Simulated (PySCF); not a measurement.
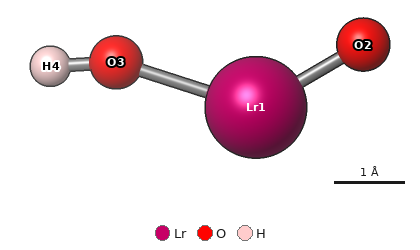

**Figure 1.** The structure (ball-and-stick view, seen at a tilt; atoms are numbered from 1 in the order of the input). Sticks mark near contacts. Bond lengths as drawn: H–O 0.97 Å and Lr–O 1.79 to 2.12 Å.

## What a change does: single-point calculation on LrHO₂

System: LrHO₂ (Lr(O)(OH)).
Method of run 1: RKS PBE0, Lr Stuttgart RSC 1997 with ECP60, O def2-SVP, H def2-SVP; non-relativistic Hamiltonian with a scalar-relativistic core potential; density fitting (PySCF 2.14.0).

Text and figures count atoms from 1; the logs count them from 0 in places.

Input file, run 1:
```python
mol = gto.M(atom='''
Lr     0.00000     0.00000     0.00000
O      1.63050     0.00000     0.72970
O     -1.93900     0.00000     0.86780
H     -2.89860     0.09060     0.92680''',
    basis={'Lr': 'Stuttgart RSC 1997', 'O': 'def2-SVP', 'H': 'def2-SVP'},
    ecp={'Lr': 'Stuttgart RSC 1997'},
    charge=0, spin=0)
mf = dft.RKS(mol, xc='PBE0')
mf.grids.atom_grid = (50, 194)  # f atoms: at least (60, 302), unpruned
mf = mf.density_fit()  # Lr AutoAux, O def2-universal-JKFIT, H def2-universal-JKFIT
mf.conv_tol = 1e-08; mf.max_cycle = 55
mf.kernel(dm0)
```

The script is an equivalent of the set-up of the self-consistent field. The run itself was carried out by a driver, which started from the orbitals of the step before it where there was one and computed the further properties.

Launched with:
```bash
OMP_NUM_THREADS=2 python <driver script>
```

Hardware: 2 threads of Arm Neoverse N1, 54 GiB of memory available, shared host.

Output (run 1):
```
init E= -1164.15796279227
  HOMO = -0.192339300972383  LUMO = -0.159939881752486  gap/eV = 0.88163
cycle= 1 E= -1159.27071941961  delta_E= 4.89  |g|= 0.787  |ddm|= 3.11
  HOMO = -0.236618625934813  LUMO = -0.0939527233645521  gap/eV = 3.88214
cycle= 2 E= -1159.08442342493  delta_E= 0.186  |g|= 1.79  |ddm|= 1.26
  HOMO = -0.225766829047132  LUMO = -0.105145369588108  gap/eV = 3.28228
cycle= 3 E= -1159.34718962668  delta_E= -0.263  |g|= 0.654  |ddm|= 0.775
  HOMO = -0.218637726678605  LUMO = -0.106536767130827  gap/eV = 3.05042
cycle= 4 E= -1159.37322227565  delta_E= -0.026  |g|=  0.1  |ddm|= 0.319
  HOMO = -0.229784093126948  LUMO = -0.109225335917564  gap/eV = 3.28057
cycle= 5 E= -1159.37468844081  delta_E= -0.00147  |g|= 0.0271  |ddm|= 0.0932
  HOMO = -0.225868926432803  LUMO = -0.108569601602628  gap/eV = 3.19188
cycle= 6 E= -1159.37469706025  delta_E= -8.62e-06  |g|= 0.0233  |ddm|= 0.0302
  HOMO = -0.227930253042018  LUMO = -0.108208675771579  gap/eV = 3.25779
cycle= 7 E= -1159.37480648408  delta_E= -0.000109  |g|= 0.00552  |ddm|= 0.0262
  HOMO = -0.227586155769586  LUMO = -0.108199607599289  gap/eV = 3.24867
cycle= 8 E= -1159.37481446415  delta_E= -7.98e-06  |g|= 0.00134  |ddm|= 0.0065
  HOMO = -0.227490861103966  LUMO = -0.108204050583353  gap/eV = 3.24596
cycle= 9 E= -1159.37481537973  delta_E= -9.16e-07  |g|= 0.000288  |ddm|= 0.00437
  HOMO = -0.227460391111425  LUMO = -0.108170538679005  gap/eV = 3.24604
cycle= 10 E= -1159.37481552786  delta_E= -1.48e-07  |g|= 0.000138  |ddm|= 0.00264
  HOMO = -0.227459474676543  LUMO = -0.108178768716563  gap/eV = 3.24579
cycle= 11 E= -1159.37481553706  delta_E= -9.2e-09  |g|= 5.19e-05  |ddm|= 0.000463
  HOMO = -0.227449989919158  LUMO = -0.108174642771669  gap/eV = 3.24565
Extra cycle  E= -1159.37481553685  delta_E= 2.11e-10  |g|= 0.000147  |ddm|= 0.000141
converged SCF energy = -1159.37481553685
```

The input of run 2 differs as follows (lines with − go, lines with + come):
```diff
-Lr     0.00000     0.00000     0.00000
-O      1.63050     0.00000     0.72970
-O     -1.93900     0.00000     0.86780
-H     -2.89860     0.09060     0.92680''',
+Lr     0.04687    -0.00757    -0.12605
+O      1.18563     0.06386     1.32680
+O     -1.82136     0.05336     0.64053
+H     -2.09912     0.10792     1.55933''',
```

Predict how the results change.

With the same method and basis, run 2 lies 17.7 kcal/mol lower. The HOMO goes from −6.19 to −6.58 eV. The LUMO goes from −2.94 to −2.68 eV. The dipole moment goes from 6.46 to 6.01 D. The number of SCF iterations is the same. On the same kind of shared host run 2 took about 0.15 times as long.

Output (run 2):
```
init E= -1164.16031306676
  HOMO = -0.224016445499547  LUMO = -0.143838999785238  gap/eV = 2.18174
cycle= 1 E= -1159.2306706066  delta_E= 4.93  |g|= 0.933  |ddm|= 2.89
  HOMO = -0.290131630928102  LUMO = -0.0829835485325603  gap/eV = 5.63679
cycle= 2 E= -1158.92780801186  delta_E= 0.303  |g|= 1.76  |ddm|= 1.86
  HOMO = -0.217439373283421  LUMO = -0.0954264480851741  gap/eV = 3.32014
cycle= 3 E= -1159.36857589583  delta_E= -0.441  |g|= 0.737  |ddm|=  1.1
  HOMO = -0.233684944231678  LUMO = -0.0961375165134193  gap/eV = 3.74286
cycle= 4 E= -1159.40163629485  delta_E= -0.0331  |g|= 0.132  |ddm|= 0.339
  HOMO = -0.252342813839948  LUMO = -0.10072531484527  gap/eV = 4.12572
cycle= 5 E= -1159.4012575775  delta_E= 0.000379  |g|= 0.101  |ddm|= 0.143
  HOMO = -0.2410424806095  LUMO = -0.0999232253900928  gap/eV = 3.84005
cycle= 6 E= -1159.40288415683  delta_E= -0.00163  |g|= 0.0247  |ddm|= 0.0817
  HOMO = -0.242215627964536  LUMO = -0.0984433647681584  gap/eV = 3.91224
cycle= 7 E= -1159.40301747172  delta_E= -0.000133  |g|= 0.00606  |ddm|= 0.0366
  HOMO = -0.241839435305459  LUMO = -0.0986153759163066  gap/eV = 3.89733
cycle= 8 E= -1159.4030247636  delta_E= -7.29e-06  |g|= 0.00135  |ddm|= 0.00631
  HOMO = -0.24174706284262  LUMO = -0.098575717796173  gap/eV = 3.89589
cycle= 9 E= -1159.40302511224  delta_E= -3.49e-07  |g|= 0.000254  |ddm|= 0.00221
  HOMO = -0.241730923809053  LUMO = -0.0985634824667798  gap/eV = 3.89578
cycle= 10 E= -1159.40302515899  delta_E= -4.67e-08  |g|= 8.97e-05  |ddm|= 0.00118
  HOMO = -0.241728962289604  LUMO = -0.0985676328146319  gap/eV = 3.89562
cycle= 11 E= -1159.40302516162  delta_E= -2.63e-09  |g|= 3.12e-05  |ddm|= 0.000194
  HOMO = -0.241719278185134  LUMO = -0.0985652638271226  gap/eV = 3.89542
Extra cycle  E= -1159.40302516125  delta_E= 3.69e-10  |g|= 6.85e-05  |ddm|= 7.51e-05
converged SCF energy = -1159.40302516125
```

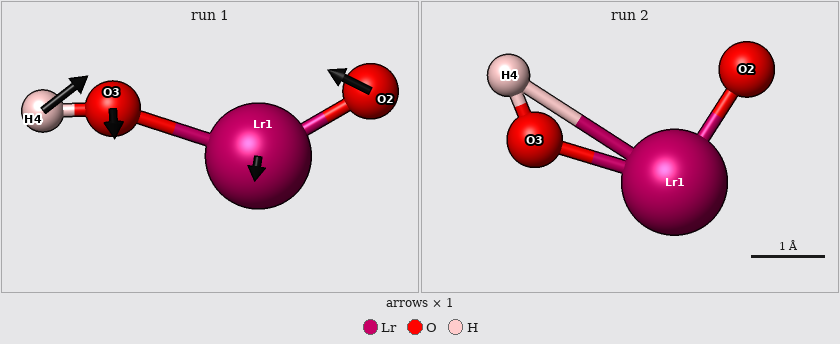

**Figure 2.** The two input geometries at one scale (ball-and-stick view, seen on its broad side). The black arrows on the first give the shifts of the atoms after the best rigid fit, at true length. The atom that moves furthest after the best rigid fit is H4 (0.80 Å). By element the largest moves are H 0.80 Å, O 0.68 Å, Lr 0.37 Å. Among the contacts that change: Lr1–H4 3.045 → 2.731 Å, Lr1–O3 2.124 → 2.020 Å, Lr1–O2 1.786 → 1.847 Å, O3–H4 0.966 → 0.961 Å.

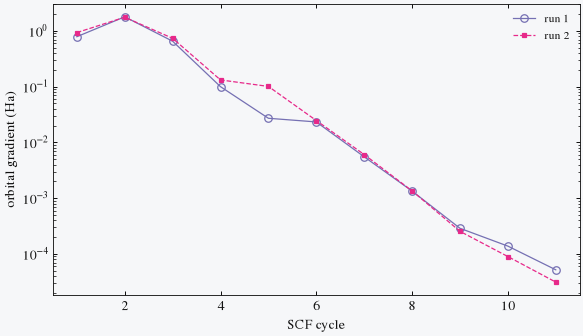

**Figure 3.** Convergence of the two runs: orbital gradient against the SCF cycle. Run 1 takes 11 cycles in all, and run 2 takes 11.

The two runs side by side:

| quantity | run 1 | run 2 |
| --- | --- | --- |
| outcome | converged | converged |
| total energy (hartree) | −1159.374816 | −1159.403025 |
| HOMO (eV) | −6.19 | −6.58 |
| LUMO (eV) | −2.94 | −2.68 |
| dipole moment (D) | 6.46 | 6.01 |
| SCF iterations | 11 | 11 |
| basis functions | 120 | 120 |
| wall time (shared host) | 24 s | 3.7 s |
